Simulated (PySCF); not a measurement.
## CH₄: a changed input and its effect

System: CH₄.
Method of the first run: RKS PBE0-D4/def2-TZVPP, density fitting (PySCF 2.14.0).

The geometry comes from this level: PBE0-D4/def2-TZVP. Text and figures count atoms from 1; the logs count them from 0 in places.

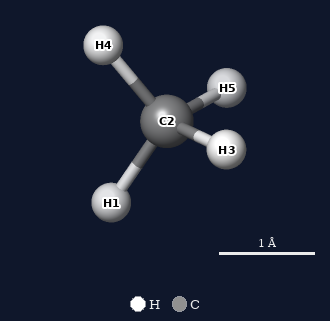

Figure 1. The structure as given in the input (ball-and-stick view, seen at a tilt; atoms are numbered from 1 in the order of the input). Bond lengths as drawn: C–H 1.09 Å.

Input, the first run:
```python
import json, numpy as np
from pyscf import gto, scf, dft, mp, cc
EV, BOHR = 27.211386245988, 0.529177210903
mol = gto.M(atom="""
H 0.631846 -1.079473 0.320966
C -0.175554 -1.213340 1.040291
H -0.873923 -0.380552 0.962567
H 0.237790 -1.247957 2.047814
H -0.697914 -2.146191 0.830305
""", basis="def2-tzvpp", charge=0, spin=0, max_memory=8670, verbose=0)
def mean_field(mol, dm=None):
    mf = dft.RKS(mol, xc="pbe0").density_fit()
    mf.conv_tol = 1e-9; mf.grids.level = 4
    mf.kernel(dm0=dm)
    if not mf.converged: mf = mf.newton().run(mf.mo_coeff, mf.mo_occ)
    assert mf.converged
    return mf
def d4(mol):
    from pyscf.dispersion.dftd4 import DFTD4Dispersion
    real = gto.M(atom=[(mol.atom_pure_symbol(i), mol.atom_coord(i)) for i in range(5)], unit='B', charge=mol.charge, spin=None, basis='def2-svp', verbose=0)
    r = DFTD4Dispersion(real, xc="pbe0", atm=True).get_dispersion(grad=True); return r["energy"], r["gradient"]
def energy_and_gradient(mol, dm=None):
    mf = mean_field(mol, dm); e, g = d4(mol)
    return mf, (mf.e_tot + e) * EV, (mf.nuc_grad_method().kernel()[:5] + g) * EV / BOHR
out = {}
mf = mean_field(mol); e = d4(mol)[0]
out.update(energy=(mf.e_tot + e) * EV, converged=True, dispersion=e * EV)
out['s2'] = mf.spin_square()[0]; out['nelec'] = mol.nelec
print(f"Total energy {out['energy']:.6f} eV, <S^2> {out['s2']:.4f}")
json.dump(out, open("out.json", "w"), default=float)
```

Command:
```bash
OMP_NUM_THREADS=4 python run.py
```

Hardware: 4 threads of Intel Xeon @ 2.50GHz, 180 GiB of memory available, shared host.

Output (the first run):
```
Total energy -1101.412378 eV, <S^2> 0.0000
```

The input of the second run differs as follows (lines with − go, lines with + come):
```diff
-    mf = dft.RKS(mol, xc="pbe0").density_fit()
+    mf = dft.RKS(mol, xc="pbe").density_fit()
-    r = DFTD4Dispersion(real, xc="pbe0", atm=True).get_dispersion(grad=True); return r["energy"], r["gradient"]
+    r = DFTD4Dispersion(real, xc="pbe", atm=True).get_dispersion(grad=True); return r["energy"], r["gradient"]
```

How does the second run compare with the first run?

The total energies belong to different models, so their difference says nothing on which is more stable or more accurate. The functional changes from PBE0 to PBE.

Output (the second run):
```
Total energy -1101.116196 eV, <S^2> 0.0000
```

The two runs side by side:

| quantity | the first run | the second run |
| --- | --- | --- |
| outcome | converged | converged |
| total energy (hartree) | −40.476158 | −40.465274 |
| basis functions | 87 | 87 |
| wall time (shared host) | 5.1 s | 4.5 s |
